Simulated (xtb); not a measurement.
## Frequency calculation of C$_{2}$H$_{4}$ClFSi

The run: frequency calculation of C$_{2}$H$_{4}$ClFSi, SMILES C=C(F)[SiH2]Cl. Method and program: GFN0-xTB (xtb 6.7.1 later snapshot).

The geometry was optimised with GFN0-xTB.

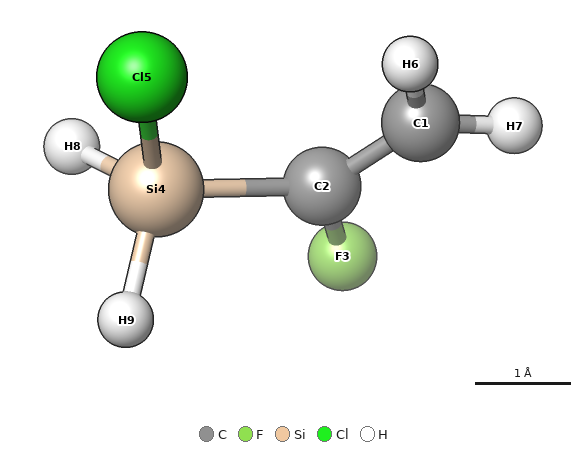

Fig. 1: The input geometry (ball-and-stick view, seen at a tilt; atoms are numbered from 1 in the order of the input). Bond lengths as drawn: Cl–Si 2.01 Å, C–C 1.33 Å, C–F 1.33 Å, C–H 1.08 Å, C–Si 1.87 Å and H–Si 1.45 Å.

**The input (start.xyz)**
```
9
C2H4ClFSi
C      1.32829700     0.74941300    -0.34473100
C      0.62953600    -0.22234100     0.22492200
F      1.32099900    -1.12908600     0.91713700
Si    -1.22410700    -0.47454400     0.17397300
Cl    -2.09760800     0.96305100    -0.92690400
H      0.82665400     1.51473900    -0.91898100
H      2.40629200     0.82799500    -0.26847900
H     -1.47718600    -1.78161300    -0.39236800
H     -1.71288600    -0.44761500     1.53543000
```

Run on 1 thread of Arm Neoverse V1, 24 GiB of memory available, shared host.

Run as:
```bash
xtb start.xyz --gfn 0 --hess | tee out.txt
```

**Log**
```
* xtb version 6.7.1
   ID    Z sym.   atoms
    1    6 C      1, 2
    2    9 F      3
    3   14 Si     4
    4   17 Cl     5
    5    1 H      6-9

           -------------------------------------------------
          |                Calculation Setup                |
           -------------------------------------------------

          program call               : xtb start.xyz --gfn 0 --hess
          coordinate file            : start.xyz
          omp threads                :                     1

           -------------------------------------------------
          |                 G F N 0 - x T B                 |
           -------------------------------------------------

      * Hamiltonian:
        H0-scaling (s, p, d)           2.000000    2.486800    2.270000
        zeta-weighting                 1.000000
      * Dispersion:
        s8                             2.850000
        a1                             0.800000
        a2                             4.600000
        s9                             0.000000
      * Repulsion:
        kExp                           1.500000
        rExp                           1.000000
      * Coulomb:
        alpha                          0.000000
        third order                    atomic
        anisotropic                    false
      * Polar bond correction:
        rad-shift                      0.053700
        strength                      -0.012900
        en-exp                         3.484700
        en-scale                       0.509700

          ...................................................
          :                      SETUP                      :
          :.................................................:
          :  # basis functions                  40          :
          :  # atomic orbitals                  38          :
          :  # shells                           20          :
          :  # electrons                        30          :
          :  electronic temp.          300.0000000     K    :
          :  accuracy                    1.0000000          :
          :  -> integral cutoff          0.2500000E+02      :
          :  -> integral neglect         0.1000000E-07      :
          ...................................................
  Checking positiv definite overlap ...  done.

         #    Occupation            Energy/Eh            Energy/eV
      -------------------------------------------------------------
         1        2.0000           -0.9718887             -26.4464
       ...           ...                  ...                  ...
         9        2.0000           -0.4733362             -12.8801
        10        2.0000           -0.4690975             -12.7648
        11        2.0000           -0.4597209             -12.5096
        12        2.0000           -0.4561428             -12.4123
        13        2.0000           -0.4551137             -12.3843
        14        2.0000           -0.4185366             -11.3890
        15        2.0000           -0.4170638             -11.3489 (HOMO)
        16                         -0.2715557              -7.3894 (LUMO)
        17                         -0.2248375              -6.1181
        18                         -0.2076282              -5.6498
        19                         -0.1852125              -5.0399
        20                         -0.1315148              -3.5787
       ...                                ...                  ...
        38                          0.8585473              23.3623
      -------------------------------------------------------------
                  HL-Gap            0.1455081 Eh            3.9595 eV
             Fermi-level            0.0000000 Eh            0.0000 eV

 EHT (total)                   0 d,  0 h,  0 min,  0.002 sec
 EHT setup                      ...        0 min,  0.000 sec (  2.271%)
 Coordination number            ...        0 min,  0.000 sec (  0.940%)
 EEQ model density              ...        0 min,  0.000 sec (  0.995%)
 D4 Dispersion                  ...        0 min,  0.000 sec (  4.087%)
 Integral evaluation            ...        0 min,  0.001 sec ( 25.811%)
 Cholesky factorization         ...        0 min,  0.000 sec (  2.254%)
 Zeroth order Hamiltonian       ...        0 min,  0.000 sec ( 15.485%)
 Gradient calculation           ...        0 min,  0.001 sec ( 44.555%)

         :::::::::::::::::::::::::::::::::::::::::::::::::::::
         ::                     SUMMARY                     ::
         :::::::::::::::::::::::::::::::::::::::::::::::::::::
         :: total energy             -16.430415235437 Eh    ::
         :: gradient norm              0.000085032111 Eh/a0 ::
         :: HOMO-LUMO gap              3.959475655982 eV    ::
         ::.................................................::
         :: H0 energy                -16.486057974364 Eh    ::
         :: repulsion energy           0.155235284483 Eh    ::
         :: electrostat energy        -0.084263462080 Eh    ::
         :: -> Gsolv                   0.000000000000 Eh    ::
         ::    -> Gsasa                0.000000000000 Eh    ::
         ::    -> Gshift               0.000000000000 Eh    ::
         :: dispersion energy         -0.002440590774 Eh    ::
         :: short-range corr.         -0.012888492701 Eh    ::
         :: add. restraining           0.000000000000 Eh    ::
         :: total charge               0.000000000000 e     ::
         :::::::::::::::::::::::::::::::::::::::::::::::::::::

           -------------------------------------------------
          |                Numerical Hessian                |
           -------------------------------------------------
step length          :   0.00500
SCC accuracy         :   0.30000
Hessian scale factor :   1.00000
frozen atoms in %    :   0.00000    0
RMS gradient         :   0.00009
estimated CPU  time      0.00 min

writing file <hessian>, containing the non-mass-weighted Hessian matrix in atomic units (Eₕ/Bohr²).

 projected vibrational frequencies (cm⁻¹)
eigval :       -0.00    -0.00    -0.00    -0.00     0.00     0.00
eigval :       31.12   103.33   217.47   262.94   332.43   471.98
eigval :      489.11   590.68   604.62   670.49   692.01   830.39
eigval :      836.97   935.07  1298.50  1365.28  1588.43  2111.86
eigval :     2162.07  3104.33  3168.37
           -------------------------------------------------
          |                Property Printout                |
           -------------------------------------------------

    * Orbital Energies and Occupations

         #    Occupation            Energy/Eh            Energy/eV
      -------------------------------------------------------------
         1        2.0000           -0.9718887             -26.4464
       ...           ...                  ...                  ...
         3        2.0000           -0.6313471             -17.1798
         4        2.0000           -0.6100216             -16.5995
         5        2.0000           -0.5590923             -15.2137
         6        2.0000           -0.5355247             -14.5724
         7        2.0000           -0.4857147             -13.2170
         8        2.0000           -0.4815110             -13.1026
         9        2.0000           -0.4733362             -12.8801
        10        2.0000           -0.4690975             -12.7648
        11        2.0000           -0.4597209             -12.5096
        12        2.0000           -0.4561428             -12.4123
        13        2.0000           -0.4551137             -12.3843
        14        2.0000           -0.4185366             -11.3890
        15        2.0000           -0.4170638             -11.3489 (HOMO)
        16                         -0.2715557              -7.3894 (LUMO)
        17                         -0.2248375              -6.1181
        18                         -0.2076282              -5.6498
        19                         -0.1852125              -5.0399
        20                         -0.1315148              -3.5787
        21                         -0.1000664              -2.7229
        22                         -0.0970938              -2.6421
        23                         -0.0864801              -2.3532
        24                         -0.0693466              -1.8870
        25                         -0.0647204              -1.7611
        26                         -0.0597206              -1.6251
       ...                                ...                  ...
        38                          0.8585473              23.3623
      -------------------------------------------------------------
                  HL-Gap            0.1455081 Eh            3.9595 eV
             Fermi-level            0.0000000 Eh            0.0000 eV

     #   Z          covCN         q      C6AA      α(0)
     1   6          2.852    -0.339    39.676    10.291
     2   6          2.643     0.064    28.061     8.638
     3   9          0.799    -0.214    11.432     3.895
     4  14          3.548     0.515   138.438    21.876
     5  17          0.804    -0.293   106.368    15.765
     6   1          0.926     0.176     1.228     1.733
     7   1          0.925     0.195     1.123     1.657
     8   1          0.922    -0.052     4.135     3.180
     9   1          0.922    -0.052     4.141     3.183

 Mol. C6AA /au·bohr⁶  :       1847.090059
 Mol. C8AA /au·bohr⁸  :      68821.884065
 Mol. α(0) /au        :         70.216739

Wiberg/Mayer (AO) data.
largest (>0.10) Wiberg bond orders for each atom

 ---------------------------------------------------------------------------
     #   Z sym  total        # sym  WBO       # sym  WBO       # sym  WBO
 ---------------------------------------------------------------------------
     1   6      3.990 --     2      1.864     6      0.972     7      0.970
     2   6      3.760 --     1      1.864     3      0.965     4      0.896
     3   9      1.125 --     2      0.965
     4  14      3.972 --     5      1.149     2      0.896     9      0.890
                             8      0.890
     5  17      1.202 --     4      1.149
     6   1      0.991 --     1      0.972
     7   1      0.991 --     1      0.970
     8   1      0.920 --     4      0.890
     9   1      0.920 --     4      0.890
 ---------------------------------------------------------------------------

Topologies differ in total number of bonds
Writing topology from bond orders to xtbtopo.mol

 dipole moment from electron density (au)
     X       Y       Z
  -0.2634   0.3467  -0.2626  total (Debye):    1.292

           -------------------------------------------------
          |               Frequency Printout                |
           -------------------------------------------------
 projected vibrational frequencies (cm⁻¹)
eigval :       -0.00    -0.00    -0.00    -0.00     0.00     0.00
eigval :       31.12   103.33   217.47   262.94   332.43   471.98
eigval :      489.11   590.68   604.62   670.49   692.01   830.39
eigval :      836.97   935.07  1298.50  1365.28  1588.43  2111.86
eigval :     2162.07  3104.33  3168.37
 reduced masses (amu)
    1:      4.04    2:     11.07    3:     17.39    4:     11.58    5:      7.80    6:     11.49
    7:      5.39    8:      6.41    9:      9.11   10:      2.19   11:      3.71   12:      1.50
   13:     20.11   14:      1.12   15:      4.29   16:      1.07   17:      1.13   18:      1.30
   19:      1.04   20:      1.74   21:      4.58   22:      1.32   23:      6.58   24:      1.05
   25:      1.03   26:      1.06   27:      1.10
 IR intensities (km·mol⁻¹)
    1:      0.01    2:      0.00    3:      0.01    4:      0.00    5:      0.01    6:      0.00
    7:      7.69    8:      3.52    9:      0.59   10:      0.00   11:      2.19   12:      2.00
   13:      0.87   14:      0.00   15:      4.20   16:      2.36   17:      0.02   18:     69.59
   19:      2.17   20:      2.01   21:     10.55   22:      6.22   23:      1.33   24:     41.00
Molecule has the following symmetry elements: (sigma)
It seems to be the Cs point group
   25:     58.01   26:     15.74   27:      2.79
 Raman intensities (Ä⁴*amu⁻¹)
    1:      0.00    2:      0.00    3:      0.00    4:      0.00    5:      0.00    6:      0.00
    7:      0.00    8:      0.00    9:      0.00   10:      0.00   11:      0.00   12:      0.00
   13:      0.00   14:      0.00   15:      0.00   16:      0.00   17:      0.00   18:      0.00
   19:      0.00   20:      0.00   21:      0.00   22:      0.00   23:      0.00   24:      0.00
   25:      0.00   26:      0.00   27:      0.00
 output can be read by thermo (or use thermo option).
 writing <g98.out> molden fake output.
 recommended (thermochemical) frequency scaling factor: 1.0
           -------------------------------------------------
          |             Thermodynamic Functions             |
           -------------------------------------------------

cs  symmetry found (for desy threshold:  0.10E+00) used in thermo

          ...................................................
          :                      SETUP                      :
          :.................................................:
          :  # frequencies                          21      :
          :  # imaginary freq.                       0      :
          :  linear?                             false      :
          :  only rotor calc.                    false      :
          :  symmetry                               cs      :
          :  rotational number                       1      :
          :  scaling factor                  1.0000000      :
          :  rotor cutoff                   50.0000000 cm⁻¹ :
          :  imag. cutoff                  -20.0000000 cm⁻¹ :
          :.................................................:

    mode    ω/cm⁻¹     T·S(HO)/kcal·mol⁻¹    T·S(FR)/kcal·mol⁻¹   T·S(vib)
   ------------------------------------------------------------------------
       1     31.12    -1.71636 ( 13.05%)    -1.19636 ( 86.95%)    -1.26421
       2    103.33    -1.01088 ( 94.80%)    -0.84131 (  5.20%)    -1.00207
       3    217.47    -0.59035 ( 99.72%)    -0.62097 (  0.28%)    -0.59044
       4    262.94    -0.48961 ( 99.87%)    -0.56474 (  0.13%)    -0.48970
   ------------------------------------------------------------------------

   temp. (K)  partition function   enthalpy   heat capacity  entropy
                                   cal/mol     cal/K/mol   cal/K/mol   J/K/mol
 298.15  VIB   76.7                 2659.425     16.558     16.000
         ROT  0.214E+06              888.727      2.981     27.369
         INT  0.164E+08             3548.152     19.539     43.368
         TR   0.356E+26             1481.212      4.968     40.018
         TOT                        5029.3645    24.5068    83.3862   348.8878

       T/K    H(0)-H(T)+PV         H(T)/Eh          T*S/Eh         G(T)/Eh
   ------------------------------------------------------------------------
    298.15    0.801480E-02    0.578325E-01    0.396195E-01    0.182130E-01
   ------------------------------------------------------------------------

         :::::::::::::::::::::::::::::::::::::::::::::::::::::
         ::                  THERMODYNAMIC                  ::
         :::::::::::::::::::::::::::::::::::::::::::::::::::::
         :: total free energy         -16.412202202520 Eh   ::
         ::.................................................::
         :: total energy              -16.430415235437 Eh   ::
         :: zero point energy           0.049817701516 Eh   ::
         :: G(RRHO) w/o ZPVE           -0.031604668599 Eh   ::
         :: G(RRHO) contrib.            0.018213032917 Eh   ::
         :::::::::::::::::::::::::::::::::::::::::::::::::::::

           -------------------------------------------------
          | TOTAL ENERGY              -16.430415235437 Eh   |
          | TOTAL ENTHALPY            -16.372582731494 Eh   |
          | TOTAL FREE ENERGY         -16.412202202520 Eh   |
          | GRADIENT NORM               0.000085032111 Eh/α |
          | HOMO-LUMO GAP               3.959475655982 eV   |
           -------------------------------------------------

------------------------------------------------------------------------
------------------------------------------------------------------------
 total:
 *  cpu-time:     0 d,  0 h,  0 min,  0.117 sec
 * ratio c/w:     1.000 speedup
 SCF:
 *  cpu-time:     0 d,  0 h,  0 min,  0.002 sec
 * ratio c/w:     1.000 speedup
 analytical hessian:
 *  cpu-time:     0 d,  0 h,  0 min,  0.105 sec
 * ratio c/w:     1.000 speedup
```

**Standard error**
```
normal termination of xtb
```

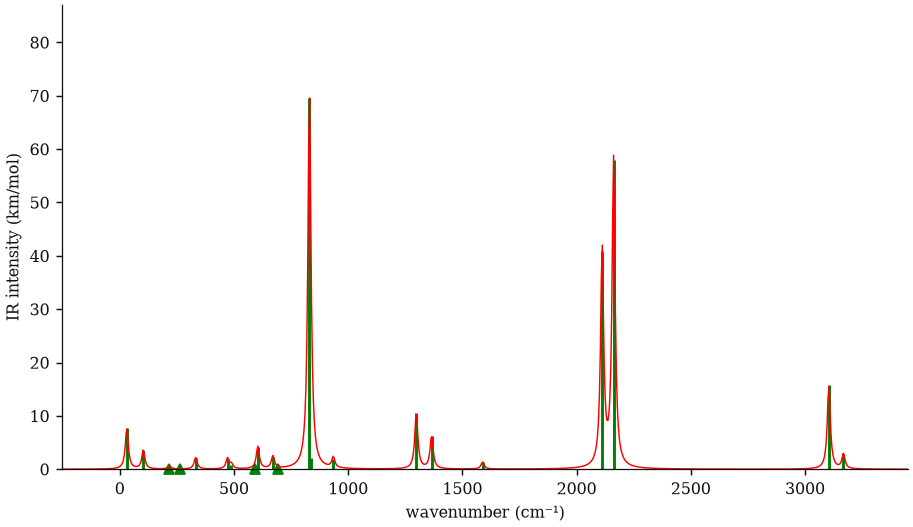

Fig. 2: Harmonic infrared spectrum, unscaled: sticks (degenerate modes added up, dark ones marked on the axis) with a Lorentzian envelope of 16 cm⁻¹ full width, scaled to the tallest stick. 21 modes from 31 to 3168 cm⁻¹, none imaginary. The strongest line is at 830 cm⁻¹ (70 km/mol).

**Results in brief**

- outcome: converged
- electrons treated: 30
- total energy: −16.430415 hartree
- dispersion energy: −0.002441 hartree
- basis functions: 40
- HOMO: −11.35 eV
- LUMO: −7.39 eV
- zero-point energy: 0.049818 hartree
- dipole moment: 1.29 D
- wavenumbers, lowest and highest: 31 and 3168 cm⁻¹
- peak memory: 0.072 GiB
